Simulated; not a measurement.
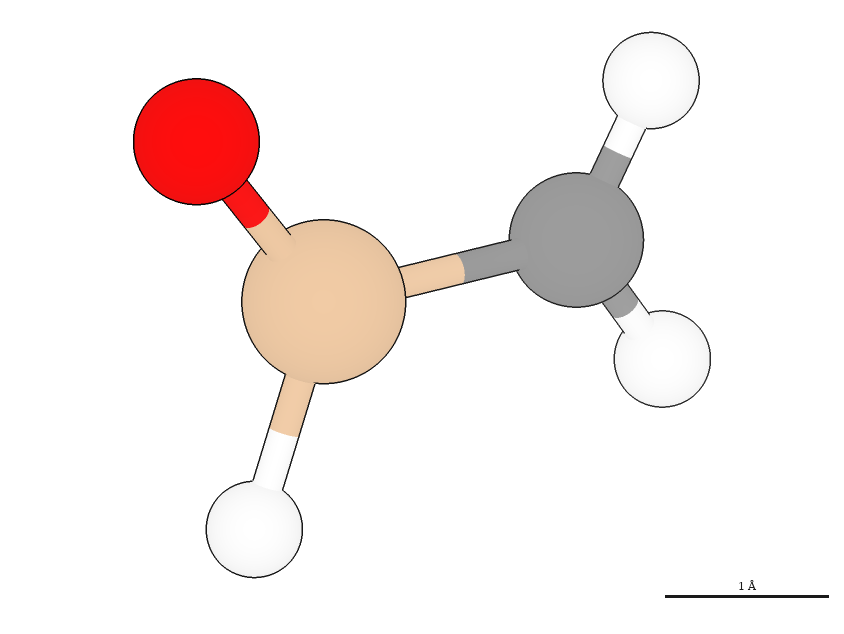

The picture shows a molecular structure as a ball-and-stick model. Every bond is drawn as one stick, whatever its order. Colours: carbon grey, silicon light orange, oxygen red, hydrogen white.

The species is neutral and a spin doublet. The geometry was computed by an optimisation with PBE0-D4/def2-TZVP. No frequency run is at hand to confirm it as a minimum.

Question: Which formula does it have?

Answer: CH3OSi, 6 atoms: 1 carbon, 3 hydrogen, 1 oxygen and 1 silicon.

Question: How many bonds of each kind are drawn?

Answer: 2 C–H, 1 C–Si, 1 O–Si, 1 Si–H.

Question: Name functional groups in it.

Answer: Among them: Si–H bond.

Question: How many sets of symmetry-equivalent atoms are there?

Answer: 6: 1 C, 1 Si, 1 O, 1 H, 1 H, 1 H.

Timing: the PBE0-D4/def2-TZVP relaxation behind this (6 atoms in its input) took 9 s of wall time on 2 threads of Intel Xeon 6975P-C. The host was shared, and the program was a development build.
